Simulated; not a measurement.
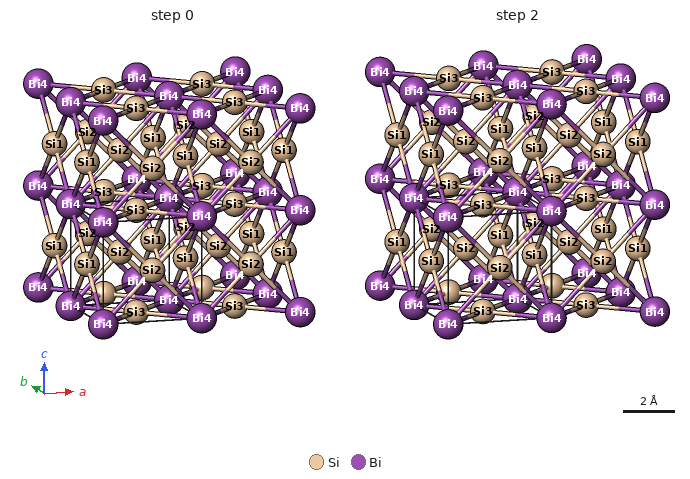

The structure of solid Si3Bi (a generated structure, set up in Pm-3m) (coarse preliminary run) before (left) and after (right) a relaxation, at one scale.

The picture is a ball-and-stick view of the cell of the calculation, repeated 2 × 2 × 2 with one cell outlined, seen slightly off an axis.

Level of theory: DFT PBE, scalar-relativistic, plane waves, PAW.

Input
```yaml
crystal:
  lattice:
    - [4.11851033, 0.0, 0.0]
    - [0.0, 4.11851033, 0.0]
    - [0.0, 0.0, 4.11851033]
  atoms:
    - { symbol: Si, position: [0.0, 0.5, 0.5] }
    - { symbol: Si, position: [0.5, 0.0, 0.5] }
    - { symbol: Si, position: [0.5, 0.5, 0.0] }
    - { symbol: Bi, position: [0.0, 0.0, 0.0] }
basis:
  ecutwfc: 420
kpoints:
  mp_grid: { grid: [4, 4, 4] }
hamiltonian:
  xc: pbe
scf:
  occupations: { method: gaussian, width: 0.1 }
  lower_state_search: "off"
output:
  forces: true
  stress: true
  eigenvalues: true
relax:
  adjacent_minimum: "off"
  f_tol: 0.04
  max_steps: 70
  cell: { stress_tol: 0.4 }
```

Command:
```bash
dft run input.yaml --threads 1 --pin off --max-ram 2560MiB --backend cpu --events-out ev --progress --plain --runs-dir out
```

> What changed between the two?

No atom moves by more than 0.005 Å relative to the cell. The volume changes by +15.3 %, with a = b = c 4.119 → 4.319 Å (+4.9 %). Among the contacts that change: Si1–Bi4 2.912 → 3.054 Å. The space group stays Pm-3m (No. 221). Over 1 accepted move (2 points after the start) the energy falls by 105 meV per atom. All forces vanish by symmetry, so only the cell relaxes. Pressure: 14.33 GPa at the start and 0.04 GPa at the end. At 1 point the geometry stayed and the basis and grid were re-selected for the new cell (energy shift of 0.7 meV per atom at most each time). The run took 1.9 s on 1 thread of Intel(R) Xeon(R) 6975P-C (Granite Rapids) (shared host), peak memory 0.34 GiB.

Limits of the set-up: the k-point mesh is coarse for a cell with partly filled bands.
